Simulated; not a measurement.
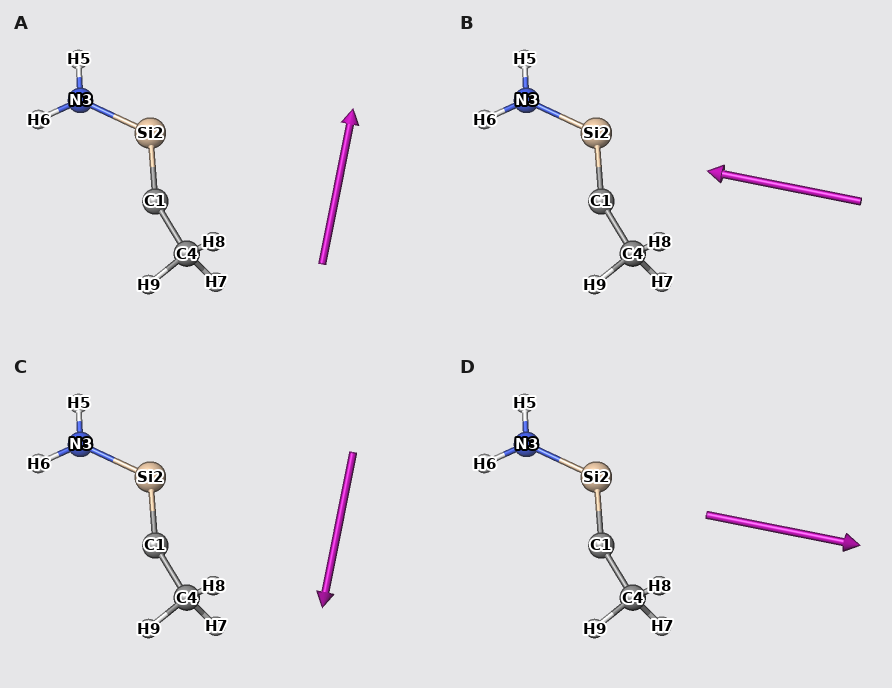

The same molecule four times, each with an arrow. The geometry was computed by an optimisation with PBE0-D4/def2-TZVP. No frequency run is at hand to confirm it as a minimum. Level of theory: RKS PBE0-D4/def2-TZVP.

**Which arrow points along the dipole moment, from the negative to the positive end?**

B. The dipole moment is 1.47 D; it points from the side of H7, H8 to the side of H6 (the outermost atoms at the two ends).

Run time: the PBE0-D4/def2-TZVP run behind this (9 atoms in its input) took 78 s (wall time) on 2 threads of Arm Neoverse V1. The host was shared with other jobs. The program was a development build.
